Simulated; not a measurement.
# Nudged elastic band of Ti4ClO8 (part 2 of 3)

Continued. System: Ti4ClO8 (slab, 26 atoms in the cell). Method: DFT PBEsol, scalar-relativistic, plane waves, PAW, PAW set soft_1, no spin polarisation; cutoff 420 eV, 2×2×1 k-mesh, Gaussian smearing of 0.02 eV. The structure derives from an entry of the Crystallography Open Database. The run did not end well. The input holds or restrains some coordinates. It belongs to a series of runs on one base structure; here: band between the two ends.

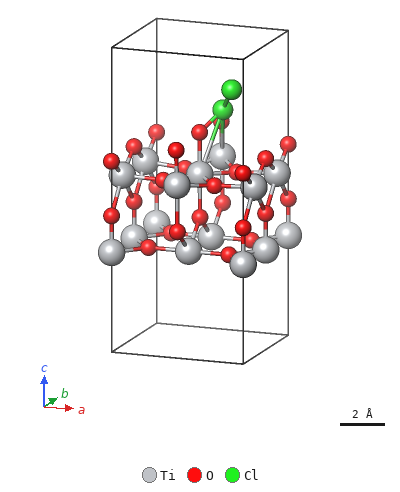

Figure 1. The structure as given in the input (ball-and-stick view of the cell of the calculation, with the vacuum cut short, seen slightly off an axis). An atom can appear more than once, as a periodic image.

Output, continued
```
NEB image 1
Initial density: handed on by an earlier stage of this run
Initial wavefunctions: those handed on with the density
eigensolver tolerance schedule calibrated: the retry pair's looser diagonalisation under-reported the residual by θ = 0.11 (0.18/decade); ethr = c·dr2/N_el runs at the constant in force after the calibration composes with the one it found (an armed cap, an earlier calibration), c = 3.2e-2
preconditioner: auto → LDOS  [metal: Δε(μ)=0.019 eV  Ē_g=9.029 eV  σ=0.020 eV  W_gap=0.49  n_scr=126 (ndim 8)  ℏωp=17.6 eV  f_vac=0.480  D(μ)=31.98/eV (n_scr^D=292)  β→1.0]
NEB image 2
preconditioner: auto → LDOS  [insulator: Δε(μ)=0.034 eV  Ē_g=8.812 eV  σ=0.020 eV  W_gap=0.77  n_scr=126 (ndim 8)  ℏωp=17.6 eV  f_vac=0.476  D(μ)=16.80/eV (n_scr^D=102)  ε∞_Penn≈5.0  β→1.0]
NEB image 3
preconditioner: auto → LDOS  [metal: Δε(μ)=0.012 eV  Ē_g=8.856 eV  σ=0.020 eV  W_gap=0.33  n_scr=126 (ndim 8)  ℏωp=17.6 eV  f_vac=0.476  D(μ)=42.55/eV (n_scr^D=462)  β→1.0]
NEB image 4
preconditioner: auto → LDOS  [metal: Δε(μ)=0.006 eV  Ē_g=9.045 eV  σ=0.020 eV  W_gap=0.17  n_scr=126 (ndim 8)  ℏωp=17.6 eV  f_vac=0.471  D(μ)=56.16/eV (n_scr^D=686)  β→1.0]
NEB iter   2: max|band force component| = 2.698e0 eV/Å  barrier→ = 2.9479 eV  barrier← = 1.8473 eV  CI = image 2  Δτ_max = 0.2000 Å  (96 SCF iters)
[... from here on the SCF iterations and repeated set-up lines of each step are left out, up to the last step ...]
NEB image 1
NEB image 2
NEB image 3
NEB image 4
NEB iter   3: max|band force component| = 1.449e0 eV/Å  barrier→ = 2.4380 eV  barrier← = 1.3374 eV  CI = image 2  Δτ_max = 0.2000 Å  (104 SCF iters)
NEB image 1
NEB image 2
NEB image 3
NEB image 4
NEB iter   4: max|band force component| = 3.034e0 eV/Å  barrier→ = 2.0532 eV  barrier← = 0.9526 eV  CI = image 2  Δτ_max = 0.0999 Å  (91 SCF iters)
NEB image 1
NEB image 2
NEB image 3
NEB image 4
NEB iter   5: max|band force component| = 1.667e0 eV/Å  barrier→ = 1.9378 eV  barrier← = 0.8371 eV  CI = image 2  Δτ_max = 0.2000 Å  (78 SCF iters)
NEB image 1
NEB image 2
NEB image 3
NEB image 4
NEB iter   6: max|band force component| = 9.853e-1 eV/Å  barrier→ = 1.8982 eV  barrier← = 0.7976 eV  CI = image 2  Δτ_max = 0.2000 Å  (75 SCF iters)
NEB image 1
NEB image 2
NEB image 3
NEB image 4
NEB iter   7: max|band force component| = 8.948e-1 eV/Å  barrier→ = 1.8944 eV  barrier← = 0.7938 eV  CI = image 2  Δτ_max = 0.2000 Å  (80 SCF iters)
NEB image 1
NEB image 2
NEB image 3
NEB image 4
NEB iter   8: max|band force component| = 1.231e0 eV/Å  barrier→ = 1.8384 eV  barrier← = 0.7378 eV  CI = image 2  Δτ_max = 0.1036 Å  (82 SCF iters)
NEB image 1
NEB image 2
NEB image 3
NEB image 4
NEB iter   9: max|band force component| = 1.012e0 eV/Å  barrier→ = 1.8088 eV  barrier← = 0.7082 eV  CI = image 2  Δτ_max = 0.0502 Å  (82 SCF iters)
NEB image 1
NEB image 2
NEB image 3
NEB image 4
NEB iter  10: max|band force component| = 7.665e-1 eV/Å  barrier→ = 1.7977 eV  barrier← = 0.6971 eV  CI = image 2  Δτ_max = 0.1016 Å  (81 SCF iters)
NEB image 1
NEB image 2
NEB image 3
NEB image 4
NEB iter  11: max|band force component| = 7.470e-1 eV/Å  barrier→ = 1.7568 eV  barrier← = 0.6562 eV  CI = image 2  Δτ_max = 0.2000 Å  (86 SCF iters)
NEB image 1
NEB image 2
NEB image 3
NEB image 4
NEB iter  12: max|band force component| = 1.508e0 eV/Å  barrier→ = 1.5704 eV  barrier← = 0.4698 eV  CI = image 2  Δτ_max = 0.2000 Å  (93 SCF iters)
NEB image 1
NEB image 2
NEB image 3
NEB image 4
NEB iter  13: max|band force component| = 4.179e0 eV/Å  barrier→ = 1.4894 eV  barrier← = 0.3887 eV  CI = image 2  Δτ_max = 0.1003 Å  (96 SCF iters)
NEB image 1
NEB image 2
NEB image 3
NEB image 4
NEB iter  14: max|band force component| = 2.137e0 eV/Å  barrier→ = 1.4486 eV  barrier← = 0.3480 eV  CI = image 2  Δτ_max = 0.2000 Å  (83 SCF iters)
NEB image 1
preconditioner: auto → LDOS  [metal: Δε(μ)=0.002 eV  Ē_g=9.224 eV  σ=0.020 eV  W_gap=0.07  n_scr=126 (ndim 8)  ℏωp=17.6 eV  f_vac=0.482  D(μ)=43.03/eV (n_scr^D=470)  β→1.0]
NEB image 2
preconditioner: auto → LDOS  [insulator: Δε(μ)=0.170 eV  Ē_g=9.196 eV  σ=0.020 eV  W_gap=0.59  n_scr=126 (ndim 8)  ℏωp=17.6 eV  f_vac=0.482  D(μ)=44.04/eV (n_scr^D=474)  ε∞_Penn≈4.7  β→1.0]
NEB image 3
preconditioner: auto → LDOS  [metal: Δε(μ)=0.014 eV  Ē_g=9.245 eV  σ=0.020 eV  W_gap=0.38  n_scr=126 (ndim 8)  ℏωp=17.6 eV  f_vac=0.473  D(μ)=32.94/eV (n_scr^D=300)  β→1.0]
NEB image 4
preconditioner: auto → LDOS  [metal: Δε(μ)=0.015 eV  Ē_g=9.132 eV  σ=0.020 eV  W_gap=0.40  n_scr=126 (ndim 8)  ℏωp=17.6 eV  f_vac=0.474  D(μ)=52.09/eV (n_scr^D=614)  β→1.0]
NEB iter  15: max|band force component| = 1.484e0 eV/Å  barrier→ = 1.3359 eV  barrier← = 0.2353 eV  CI = image 2  Δτ_max = 0.1999 Å  (84 SCF iters)
```

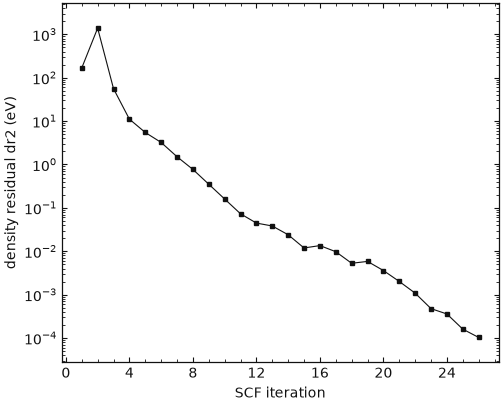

Figure 2. Convergence of the self-consistent field: density residual dr2 against the SCF iteration. The residual is still falling at the last step (down to 10⁻⁴), so the run was stopped before it got there.

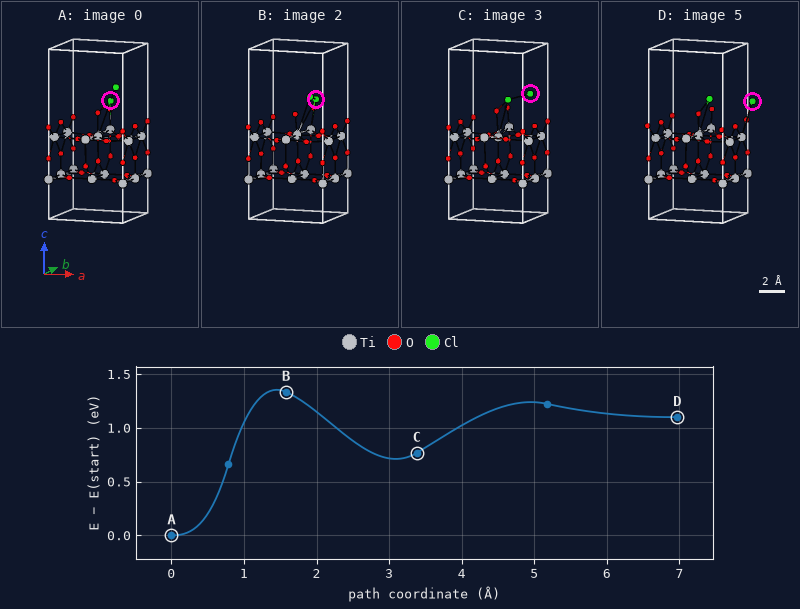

Figure 3. Images of the last band (counted from 0; ball-and-stick, simulation cell, with the vacuum cut short, seen slightly off an axis), with the moving atom and its periodic copies ringed, above the energy along the path; the line is a cubic interpolation that uses the forces. The highest image is number 2, 1.336 eV above the start and 0.235 eV above the end (the climbing image); the end lies 1.101 eV above the start. The path is 6.97 Å long, and Cl25 moves most (3.50 Å). The band had not converged after 15 iterations. The end points carry forces over 0.1 eV/Å, so they aren't fully relaxed minima and the barriers are approximate.

```
Step failed. What follows is not a result of the run: it is the report of the last solve that finished, which converged after 15 SCF iterations.
Free energy (F): -30905.918051 eV
[...]
Harris-Foulkes:  -30905.918051 eV  (|F-HF|=1.80e-7)
Internal energy: -30905.907558 eV  (E = F + TS)
E sigma→0 (E₀):  -30905.912805 eV
Entropy (-TS):   -0.010493 eV (-0.404 meV/atom)
Fermi energy:    2.071352 eV
--- Per-component energies (eV) ---
  E_band       = -3214.259326
  E_kinetic    = 5211.985645
  E_local      = -99195.167905  (includes V_loc(G=0)·N_el)
  E_nonlocal   = 1384.334531
  E_hartree    = 47138.478529
  E_xc         = -2257.567652
  E_vxc        = -2832.004528  (∫ρ·V_xc dr)
  E_paw        = -11914.843040  (= ΣΔE_a)
  E_vpaw       = -2060.381266  (= ΣTr[D̂ρ^β])
  E_aug_tail   = 0.011905  (compensation charges beyond the density's cutoff)
  E_ewald      = 28725.023882
  E_core_change = 1.836547  (= ΣΔE_core)
  E_smearing   = -0.010493  (= −TS)
  E_closure    = -0.000000  (closes the sum)
  Σ components = -30905.918051   (vs F -30905.918051, Δ=0.00e0)
--- Forces (eV/Å), atoms counted from 1 ---
  atom   1  Ti    -0.22389509     0.00915571     3.70079077
  atom   2  Ti     0.03412233     0.16227711     4.34445162
  atom   3  O      0.01089713    -0.02050625    -0.00050988
  atom   4  O      0.88351757     0.16688311    -2.11663988
  atom   5  O      0.04733431     0.00847618    -3.59226210
  atom   6  O     -1.01381847     0.12932977    -2.45016626
  atom   7  Ti     0.00692255     0.01025154    -0.02564966
  atom   8  Ti     0.00988467     0.00843863     0.00088422
  atom   9  O      0.04331710    -0.00642873    -0.00746497
  atom  10  O      0.03632981    -0.01032094    -0.02661301
  atom  11  O     -0.02032502     0.01126779     0.04854031
  atom  12  O      0.01178290    -0.01936557     0.02098254
  atom  13  Ti    -0.23327585    -0.01482939     3.16873599
  atom  14  Ti     0.03813901    -0.17307456     4.29886612
  atom  15  O      0.02026056    -0.01950559    -0.01338534
  atom  16  O      0.87767712    -0.16873370    -2.11013286
  atom  17  O      0.05740719    -0.00710699    -2.75275937
  atom  18  O     -1.01149525    -0.13328867    -2.43981173
  atom  19  Ti    -0.05055370     0.02069618     0.02895688
  atom  20  Ti     0.04663396     0.02169427    -0.00624315
  atom  21  O      0.14020356    -0.03061736    -0.08931465
  atom  22  O     -0.00063558    -0.01648415    -0.01689394
  atom  23  O      0.01428804     0.00474774    -0.00025331
  atom  24  O      0.00475878     0.00613646     0.02004792
  atom  25  Cl     0.22582649     0.03782962    -0.03184686
  atom  26  Cl     0.04459682     0.02310316     0.04763590
  max |Σ_I F_I| component: 9.91e-5 eV/Å
--- Band table (eV) ---
  k-point 0: bands = ["-56.4980", "-56.2945", "-56.0188", "-55.9831", "-55.5516", "-55.4984", "-55.1263", "-53.7529", "-33.1384", "-33.0497", "-32.8568", "-32.8432", "-32.6457", "-32.6420", "-32.5816", "-32.5000", "-32.4997", "-32.3711", "-32.3156", "-32.2472", "-32.2098", "-31.9902", "-31.8774", "-31.8623", "-31.8503", "-31.7879", "-31.6113", "-31.5640", "-31.4567", "-30.3486", "-30.2376", "-30.2005", "-19.1550", "-18.6195", "-17.8756", "-17.0585", "-16.8733", "-16.6861", "-16.5466", "-16.3650", "-16.2882", "-16.0013", "-15.7639", "-15.5049", "-15.2203", "-15.1399", "-14.8654", "-13.1442", "-12.2792", "-11.5001", "-5.7828", "-5.5393", "-4.8991", "-4.7633", "-4.5467", "-4.2563", "-4.1599", "-4.0701", "-4.0536", "-4.0393", "-4.0048", "-3.9020", "-3.6845", "-3.5632", "-3.3574", "-3.3199", "-3.1757", "-3.0185", "-2.9320", "-2.8150", "-2.6937", "-2.6575", "-2.4955", "-2.3482", "-2.2891", "-2.2487", "-2.1955", "-2.1042", "-1.9808", "-1.8255", "-1.7504", "-1.6299", "-1.6057", "-1.3474", "-1.2877", "-1.1626", "-1.1349", "-0.8749", "-0.6540", "-0.6182", "-0.4379", "-0.3936", "-0.0545", "0.0216", "0.1298", "0.2748", "0.4220", "0.4936", "0.9794", "1.0001", "1.2217", "1.3089", "1.7017", "2.0870", "2.2200", "2.6690", "2.8491", "2.8705", "2.9352", "2.9994", "3.0493", "3.0620", "3.1224", "3.1749", "3.2615", "3.4009", "3.4503", "3.6518", "3.8869", "3.9516", "3.9763", "4.1124", "4.1464", "4.2989", "4.4138", "4.6203", "4.7899", "4.9496", "5.0690"]
  k-point 1: bands = ["-56.4960", "-56.2966", "-56.0015", "-56.0004", "-55.5421", "-55.5080", "-55.1261", "-53.7532", "-33.0479", "-32.9831", "-32.8445", "-32.8339", "-32.8067", "-32.6753", "-32.5033", "-32.4905", "-32.4111", "-32.4045", "-32.2757", "-32.2681", "-32.2453", "-32.0040", "-31.9523", "-31.9053", "-31.8414", "-31.8011", "-31.6096", "-31.5384", "-31.4555", "-30.3483", "-30.2718", "-30.2022", "-19.1315", "-18.6182", "-17.4111", "-17.3925", "-16.8088", "-16.8058", "-16.6091", "-16.2352", "-16.2228", "-16.0483", "-15.7934", "-15.4549", "-15.4311", "-15.0424", "-14.9658", "-13.1503", "-12.2770", "-11.5021", "-5.4261", "-5.0975", "-5.0892", "-4.8945", "-4.4246", "-4.3910", "-4.3850", "-4.0431", "-3.8381", "-3.7589", "-3.7372", "-3.6153", "-3.5840", "-3.5775", "-3.5050", "-3.3980", "-3.3515", "-3.2630", "-3.1113", "-3.0366", "-2.8403", "-2.5789", "-2.4699", "-2.4492", "-2.3913", "-2.2908", "-2.0066", "-1.8836", "-1.8554", "-1.8521", "-1.8054", "-1.6887", "-1.6322", "-1.3703", "-1.2831", "-1.2465", "-1.1264", "-0.9101", "-0.7194", "-0.6924", "-0.4281", "-0.3926", "-0.3003", "-0.1921", "0.1251", "0.1996", "0.3272", "0.4839", "0.8823", "1.0568", "1.1619", "1.3172", "2.0666", "2.0830", "2.4630", "2.4781", "2.5072", "2.5189", "2.7818", "2.8137", "2.8226", "2.9969", "3.1152", "3.2222", "3.2516", "3.6506", "3.6994", "3.7604", "3.8199", "3.9515", "3.9691", "4.1192", "4.3487", "4.4300", "4.4734", "4.5039", "4.8725", "4.8840", "4.9769"]
  k-point 2: bands = ["-56.4980", "-56.2945", "-56.0188", "-55.9831", "-55.5516", "-55.4984", "-55.1263", "-53.7530", "-33.1446", "-33.0497", "-32.8438", "-32.8383", "-32.6429", "-32.6407", "-32.5737", "-32.5327", "-32.4910", "-32.3714", "-32.3157", "-32.2472", "-32.2100", "-31.9902", "-31.8775", "-31.8624", "-31.8391", "-31.7969", "-31.6134", "-31.5533", "-31.4665", "-30.3485", "-30.2368", "-30.2022", "-19.1524", "-18.6192", "-17.6140", "-17.3202", "-16.9451", "-16.6319", "-16.5974", "-16.3017", "-16.2706", "-16.0082", "-15.5678", "-15.5107", "-15.4940", "-15.1741", "-14.8444", "-13.1600", "-12.2599", "-11.4991", "-5.5477", "-4.9899", "-4.9742", "-4.8903", "-4.7210", "-4.1892", "-4.1223", "-4.0017", "-3.9667", "-3.9039", "-3.7869", "-3.6386", "-3.4483", "-3.3922", "-3.3258", "-3.2533", "-3.2186", "-3.1266", "-3.1008", "-2.9610", "-2.7946", "-2.7395", "-2.6820", "-2.6250", "-2.2489", "-2.2342", "-2.0526", "-1.9889", "-1.8675", "-1.8356", "-1.7273", "-1.6843", "-1.6193", "-1.5766", "-1.3351", "-1.2229", "-1.2012", "-1.1080", "-0.9667", "-0.7923", "-0.7424", "-0.5739", "-0.4248", "0.0491", "0.1158", "0.1710", "0.2799", "0.4974", "0.7923", "1.0704", "1.2422", "1.2827", "1.9217", "2.1949", "2.2233", "2.5311", "2.7166", "2.7702", "2.8203", "3.0077", "3.0329", "3.2301", "3.2489", "3.2674", "3.3459", "3.5450", "3.5723", "3.8125", "3.9482", "4.0000", "4.1125", "4.1613", "4.2225", "4.2513", "4.4760", "4.6829", "4.7509", "4.7867", "4.9107"]
```

Cost: the PBEsol path search behind this (26 atoms in its input) lasted 20 min of wall time on 2 threads of Arm Neoverse V2, with a peak memory of 2 GiB. Launch command: `dft run input.yaml --threads 2 --pin off --max-ram 5120MiB --backend cpu --events-out ev --progress --plain --runs-dir out`. The host was shared, and the program was a development build.
